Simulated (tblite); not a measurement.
```xyz
15
charge 0, multiplicity 1
O    -1.8253   -2.6888   -0.0944
C    -1.6086   -1.5184   -0.0548
O    -2.6131   -0.5741   -0.0236
C    -2.0992    0.7047    0.0203
O    -2.7882    1.6756    0.0537
C    -0.6245    0.5780    0.0167
C     0.3725    1.5334    0.0502
C     1.6871    1.0818    0.0371
C     1.9862   -0.2739   -0.0083
C     0.9819   -1.2342   -0.0425
C    -0.3240   -0.7841   -0.0290
H     0.1333    2.5844    0.0853
H     2.4928    1.7997    0.0625
H     3.0193   -0.5875   -0.0171
H     1.2056   -2.2886   -0.0780
```

What structure does this define?

It has 15 atoms: 8 carbon, 4 hydrogen and 3 oxygen (C₈H₄O₃). Its SMILES string is `O=C1OC(=O)c2ccccc21`. Independent rings (smallest set): 1 of 5 members, 1 of 6 members, 1 of them aromatic. This geometry has C2v symmetry. All atoms lie on one plane. Coordination: 8 C trigonal planar; 1 O bent.

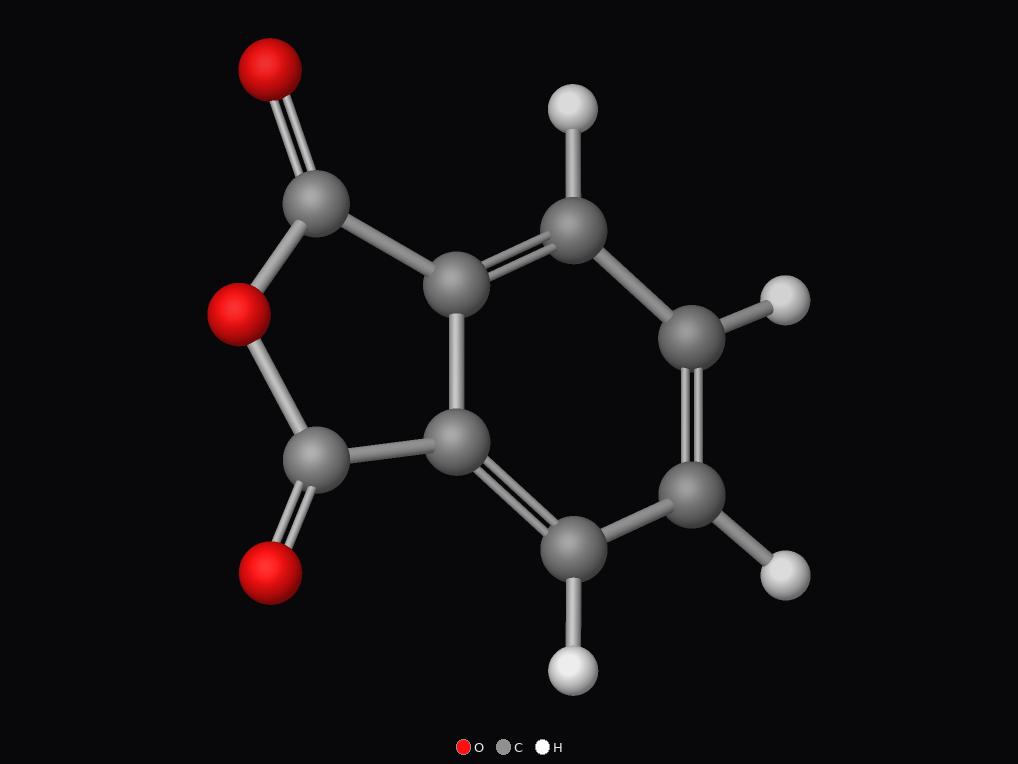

Source: calculation with tblite.

Cost: the GFN2-xTB harmonic vibrations run behind this (15 atoms in its input) needed 0.39 s (wall time) on 2 threads of Intel Xeon 6975P-C, with a peak memory of 0.18 GiB. The host was shared with other jobs.
